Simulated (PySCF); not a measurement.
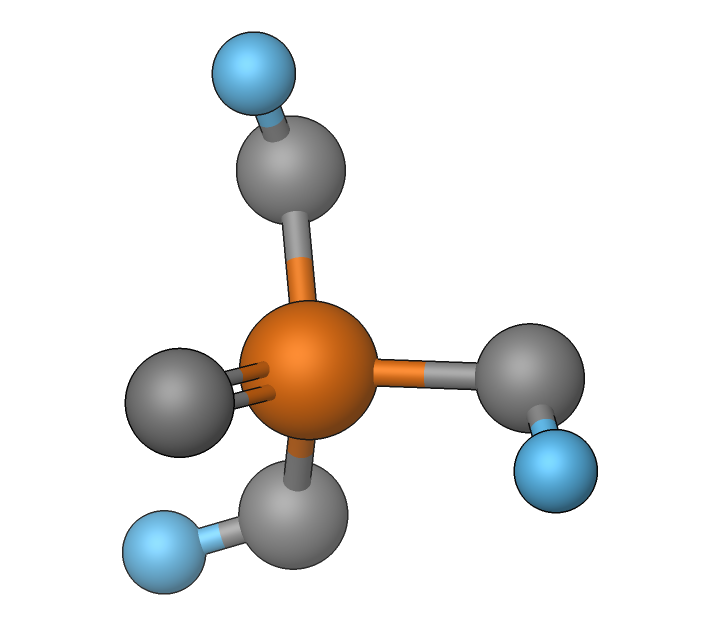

A ball-and-stick model of a molecule. Double and triple bonds are drawn as two and three sticks. Colours: oxygen grey, phosphorus orange, hydrogen blue.

The geometry was computed by an optimisation with PBE0-D3(BJ)/def2-SVP. No frequency run is at hand to confirm it as a minimum.

Which formula does it have?

Answer. H₃O₄P, 8 atoms: 3 hydrogen, 4 oxygen and 1 phosphorus.

Count the bonded pairs by element.

Answer. 4 O–P, 3 O–H.

What is its SMILES?

Answer. O=P(O)(O)O

Timing: the PBE0-D3(BJ)/def2-SVP geometry optimisation behind this (8 atoms in its input) took 9.5 s (wall time) on one thread (processor not recorded).
